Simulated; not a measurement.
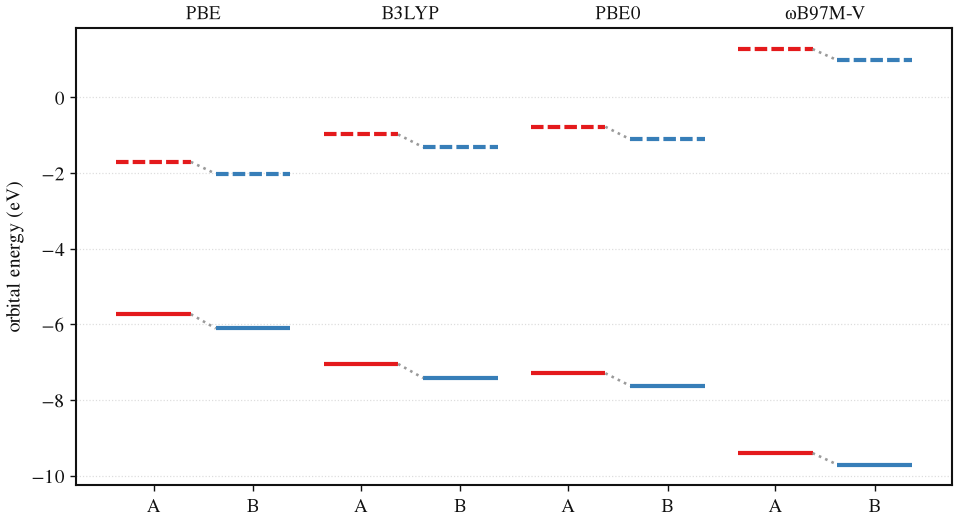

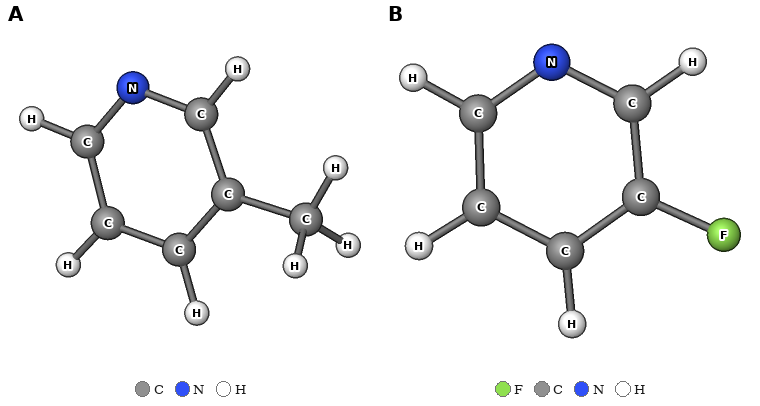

One change: A, C₆H₇N (SMILES Cc1cccnc1), becomes B, C₅H₄FN (SMILES Fc1cccnc1). CH₃ on C is replaced by F. HOMO (solid) and LUMO (dashed) computed in def2-TZVPP at PBE0-D4/def2-TZVP geometries, both minima by their frequencies, gas phase. Empty levels above zero depend strongly on the basis.

Q: What does the change do to HOMO and LUMO?

A: PBE: the HOMO falls by 0.38 eV, the LUMO falls by 0.32 eV, and the separation goes from 4.03 to 4.09 eV. B3LYP: the HOMO falls by 0.37 eV, the LUMO falls by 0.33 eV, and the separation goes from 6.07 to 6.10 eV. PBE0: the HOMO falls by 0.33 eV, the LUMO falls by 0.33 eV, and the separation goes from 6.52 to 6.52 eV. ωB97M-V: the HOMO falls by 0.31 eV, the LUMO falls by 0.30 eV, and the separation goes from 10.68 to 10.69 eV.

Q: Do the functionals agree on the effect?

A: They agree on the direction for both levels; the HOMO shift lies between −0.38 and −0.31 eV and the LUMO shift between −0.33 and −0.30 eV, while the separations themselves differ by up to 6.7 eV between functionals.
